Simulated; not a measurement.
# Pair distribution of 63SiO₂–14B₂O₃–11Na₂O–11CaO (mol %) glass

A 63SiO₂–14B₂O₃–11Na₂O–11CaO (mol %) glass at 2.47 g/cm³. 111 atoms were melted at 3000 K with Guillot and Sator's pair potential (2007) with the boron terms of Wang and co-workers (2018) and cooled to 300 K at 100 K/ps. After that cell and atoms were relaxed with RPBE, which took the density from 2.59 to 2.47 g/cm³. g(r) compares the number of pairs at each distance with that of a uniform spread of atoms; distances are smeared by 0.07 Å. Other pairs aren't drawn.

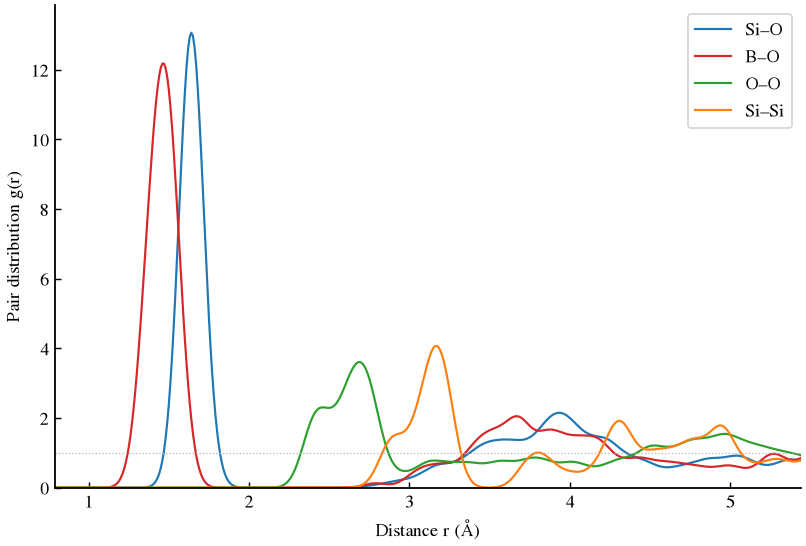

The Si–O bonds average 1.65 Å, with a spread of 0.03 Å, and no Si–O pair lies between 1.76 and 2.79 Å, so neighbours can be counted without a choice of cutoff: every Si atom has four. The B–O bonds average 1.47 Å, with a spread of 0.06 Å, and no B–O pair lies between 1.59 and 2.79 Å, so neighbours can be counted without a choice of cutoff: 3.70 for each B atom on average. Beyond 5.4 Å, half the width of the box, the cell's own copies would show.

Unless a measurement is named, the values are calculated.

Run time: 2.7 min on 4 threads of AMD EPYC 9R45 (Zen 5), shared host (cell relaxation, RPBE, Na8Ca4Si22B10O67, 111 atoms, k-mesh 1×1×1, cutoff 420 eV).
